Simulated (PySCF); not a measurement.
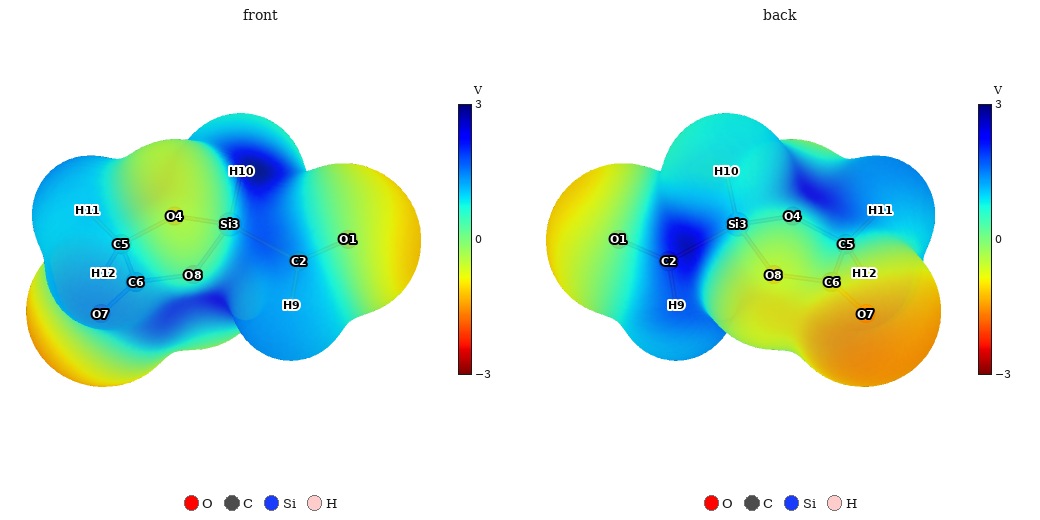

*C₃H₄O₄Si. The electrostatic potential painted on the density surface at 0.002 e/bohr³, seen from the front and from behind; red is negative and blue positive.*

Geometry: GFN2-xTB.

All numbers below come from PySCF 2.14.0, CAM-B3LYP/def2-SVPD, SCF density, gas phase.

Input

```
{"job": {"kind": "uv", "xc": "CAM-B3LYP", "basis": "def2-SVPD", "nstates": 8, "ntriplets": 3}, "charge": 0, "multiplicity": 1}
O      3.396962     0.632552    -0.364591
C      2.388393    -0.006346    -0.241046
Si     0.638840     0.774194    -0.202123
O     -0.171327     0.331145     1.148972
C     -1.392565    -0.285172     0.854322
C     -1.456978    -0.535922    -0.650171
O     -2.336186    -1.091639    -1.229102
O     -0.374025    -0.032602    -1.245481
H      2.454370    -1.112383    -0.135003
H      0.552995     2.190583    -0.503131
H     -2.224957     0.363865     1.142198
H     -1.474322    -1.228960     1.399128
```

Launched as:

```sh
OMP_NUM_THREADS=1 python probes_run.py task.json out
```

Question: Which sites attract a positive test charge, and which a negative one?

Answer: A positive charge is drawn to the negative regions and a negative charge to the positive ones. The most negative region (about −1.6 V) lies over O7, the most positive (about +2.8 V) over Si3. O7 is a likely acceptor of a hydrogen bond.

Question: What dipole moment does the calculation give?

Answer: Its dipole moment is 2.19 D.

The TDDFT CAM-B3LYP/def2-SVPD run behind this (12 atoms in its input) took 88 s (wall time) on one thread of Arm Neoverse N1, with a peak memory of 0.93 GiB. The host was shared with other jobs, which can slow a run.
